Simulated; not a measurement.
# Electron bands of GeS

A single layer of GeS with a rectangular cell, 2.4 Å from its lowest to its highest nuclei, with a = 3.970 Å and b = 3.705 Å in the plane. These bands were calculated with the LDA functional and spin–orbit coupling (a plane-wave cutoff of 420 eV and 6 × 6 × 1 k-points). Dots are the computed points. Zero is the top of the valence band.

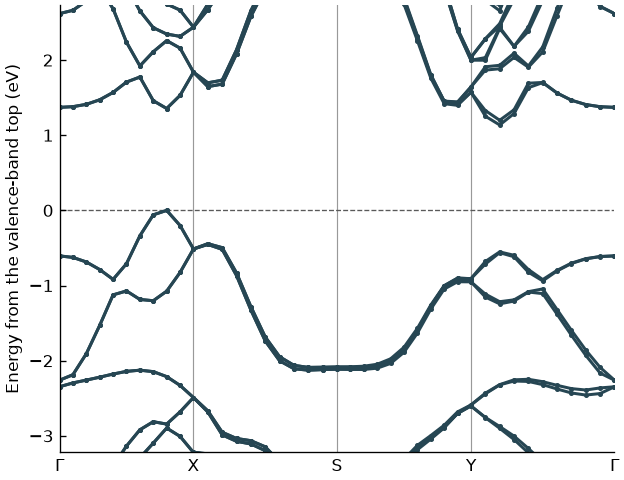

## Questions

1. Where on the path is the highest filled state?
2. Where is the bottom of the conduction band?
3. Is the gap on this path direct, and how large is it?

## Answers

1. Between X and Γ (about 20 % of the way from X).
2. Between Y and Γ (about 20 % of the way from Y).
3. Indirect, 1.14 eV; the smallest vertical gap is 1.36 eV.

LDA as a rule gives too small a gap, so the measured one is probably larger.

Cost of the run (SCF and bands, LDA, spin-orbit, GeS, 4 atoms, k-mesh 6×6×1, cutoff 420 eV): 13 s of wall time on 1 × NVIDIA H100 80GB HBM3 (shared by up to 6 runs) with 3 threads of AMD EPYC 7R13 (Zen 3), shared host.
